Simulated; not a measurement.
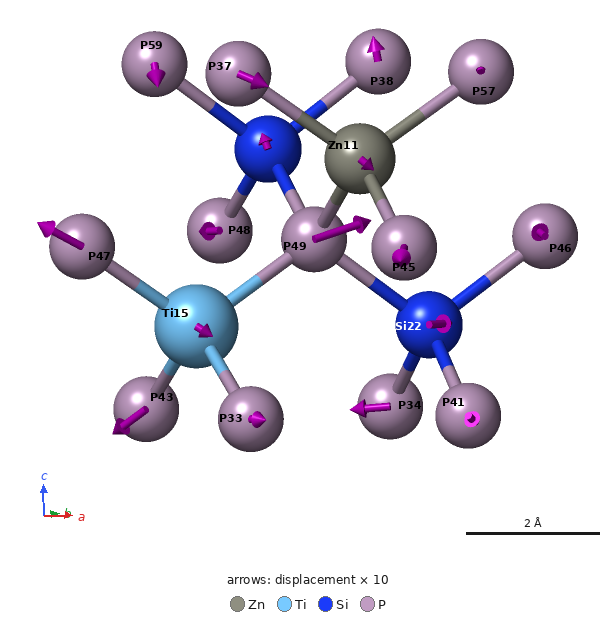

A relaxation of a defect cell of composition Zn₁₄Ti₂Si₁₆P₃₂. The starting structure is drawn; purple arrows show the displacements, magnified 10 times.

A ball-and-stick model of the atoms within 4.2 Å of the atom that moves most (axes of the cell of the calculation), seen from a free direction.

Level of theory: DFT, PBEsol, PAW, plane waves. Settings: plane-wave cutoff 420 eV; k-point mesh 1 × 1 × 1; mesh shifted by (0.25, 0.25, 0.25); collinear spin; atoms relaxed in a fixed cell; force threshold 0.03 eV/Å; at most 80 steps.

What did the optimiser do to the structure, and how much energy did it gain?

Answer. The largest moves, 0.10 Å, are those of P atoms. Largest moves by element: P 0.10 Å, Si 0.10 Å, Zn 0.09 Å, Ti 0.03 Å. The lattice vectors keep their values. Near-neighbour distances that change, for instance: P–Ti 2.277 → 2.388 Å, P–Ti 2.332 → 2.423 Å, P–Ti 2.321 → 2.397 Å, P–Zn 2.298 → 2.353 Å. Bond angles that change, for instance: Zn–P–Ti 105.4° → 102.3°, P–Si–P 108.8° → 111.6°, Si–P–Si 111.1° → 113.7°. After 3 geometry steps the energy has fallen by 0.755 eV per cell of the calculation. The largest force component goes from 1.1 to 0.019 eV/Å. The program noted that the starting moments weren't kept.

The PBEsol relaxation behind this (64 atoms in its input) needed 6.8 s on one NVIDIA GB200 GPU, with 8 threads of Arm Neoverse V2. The command was `dft run in.yaml --threads 8 --pin off --max-ram 118750MiB --runs-dir r --events-out ev --progress --plain --backend cuda --devices 0, --max-vram 170GiB`. The host was shared with other jobs. The program was a development build.
